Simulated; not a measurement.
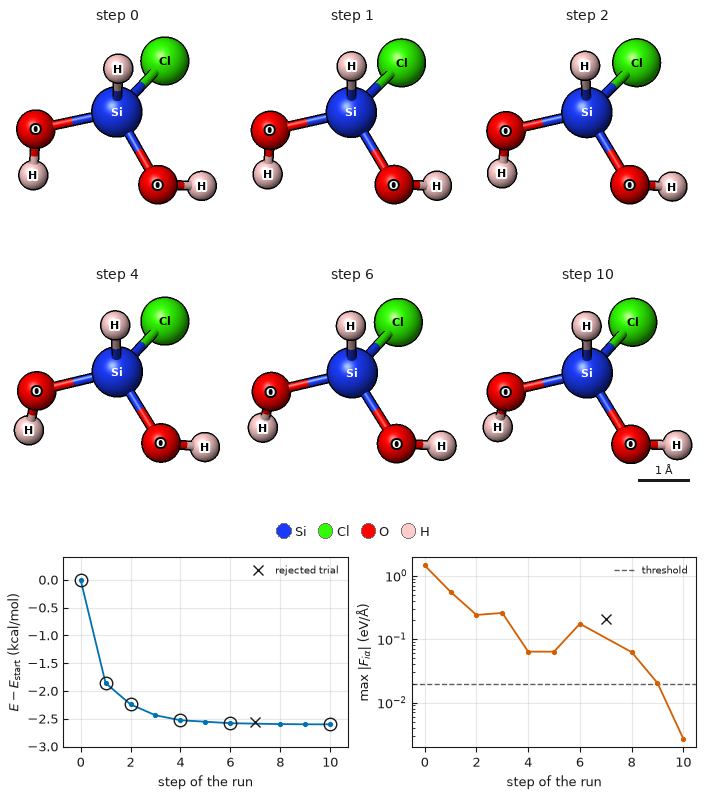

Frames of a relaxation of SiH₃O₂Cl, marked on the history of the run. A ball-and-stick model, seen face on.

The run prepares the start of a later molecular dynamics calculation, from a guessed geometry.

Computed with RKS BLYP/def2-SVP.

The input:
```yaml
crystal:
  periodic: [false, false, false]
  atoms:
    - { symbol: Si, position_ang: [0.0, 0.0, 0.0] }
    - { symbol: Cl, position_ang: [0.0, 0.0, 2.13] }
    - { symbol: O, position_ang: [1.5842, 0.0, -0.5594] }
    - { symbol: H, position_ang: [1.9006, -0.9521, -0.6761] }
    - { symbol: H, position_ang: [-0.6877, 1.1914, -0.4862] }
    - { symbol: O, position_ang: [-0.7913, -1.3709, -0.5594] }
    - { symbol: H, position_ang: [-1.2459, -1.8365, 0.2129] }
basis:
  gaussian: { orbitals: def2-SVP }
hamiltonian:
  xc: blyp
relax:
  f_tol: 0.02
  max_steps: 40
```

Run as
```bash
dft run input.yaml --threads 1 --pin off --max-ram 2048MiB --backend cpu --events-out ev --progress --plain --runs-dir out
```

### Describe the path.

The atom that moves furthest after the best rigid fit is H4 (0.21 Å). Largest moves by element: H 0.21 Å, O 0.14 Å, Cl 0.06 Å, Si 0.04 Å. Some distances before and after: O6–H7 1.010 → 0.975 Å, O3–H4 1.010 → 0.976 Å, Si1–Cl2 2.130 → 2.105 Å, Si1–H5 1.459 → 1.482 Å. Bond angles that change, for instance: Si1–O3–H4 109.5° → 116.3°, H5–Si1–O6 109.5° → 114.1°, O3–Si1–H5 109.5° → 105.4°. Among other motions, groups turn about Si1–O3 by about 20°. After 9 accepted moves (10 points after the start) the energy has fallen by 2.60 kcal/mol. Largest force component: 1.5 eV/Å at the start, 0.0027 eV/Å at the end. The line search rejected the trial step at point 7 of the run, counted from 0. From step 0 to 1: Cl2 moves most (0.06 Å), energy −1.86 kcal/mol. From step 1 to 2: H5 moves most (0.03 Å), energy −0.38 kcal/mol. From step 2 to 4: H4 moves most (0.09 Å), energy −0.29 kcal/mol. From step 4 to 6: H4 moves most (0.08 Å), energy −0.05 kcal/mol. From step 6 to 10: H7 moves most (0.04 Å), energy −0.02 kcal/mol.

```csv
step,"E − E(0), kcal/mol","largest force component, eV/Å",note
0,0.00,1.4554,
1,-1.86,0.5574,
2,-2.24,0.2411,
3,-2.44,0.2593,
4,-2.53,0.0636,
5,-2.55,0.0635,
6,-2.58,0.1749,
7,-2.56,0.2048,rejected
8,-2.60,0.0625,
9,-2.60,0.0204,
10,-2.60,0.0027,
```

Run time: the BLYP/def2-SVP relaxation behind this (7 atoms in its input) took 27 s of wall time on one thread of Arm Neoverse V1, with a peak memory of 0.14 GiB. The host was shared, and the program was a development build.
